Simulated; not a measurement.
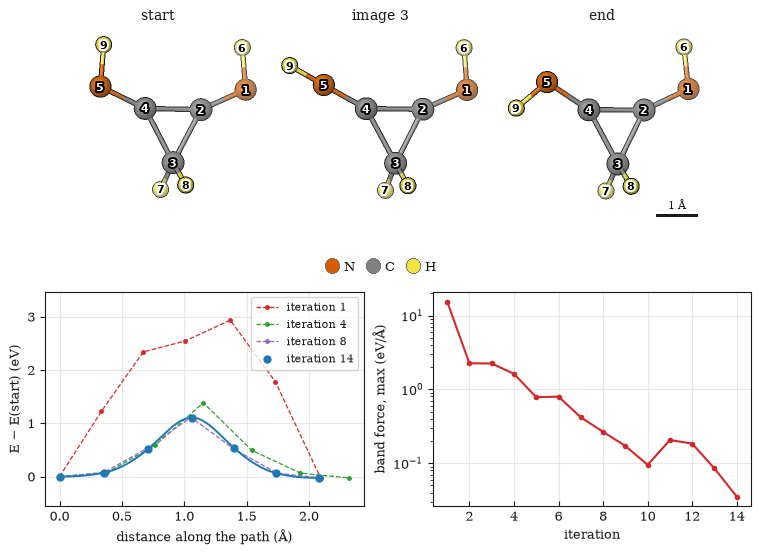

A search for the minimum-energy path of C3H4N2 by the nudged elastic band. Images are numbered from 0 (start) to 6 (end). The plot follows the band through its iterations. A ball-and-stick model, seen at a tilt.

Computed with RKS revPBE-D4/def2-SVP. Set-up: 5 movable images; climbing image; force threshold 0.05 eV/Å; iteration limit 60; starting path through a guess of the saddle point.

> How did the profile develop, and is the result final?

The run is converged, with reservations. The band converged in 14 iterations. The largest component of the band force went from 15 to 0.035 eV/Å. The climbing image converged on the top of the path. Its vibrational analysis gives 2 imaginary modes over 30i cm⁻¹, so it isn't confirmed as a transition state. The first iteration put the highest image at 2.94 eV. The energy climbs by 1.11 eV to image 3 and then falls by 1.13 eV, so the end point sits at −0.02 eV.

Wall time of the runs: revPBE-D4/def2-SVP vibrational analysis, 57 s; revPBE-D4/def2-SVP path search (9 atoms), 2 min. They ran on one thread of AMD EPYC 7R13 (Zen 3). The times give a sense of scale, and aren't a controlled comparison. The hosts were shared, so the times are rough. The program was a development build.
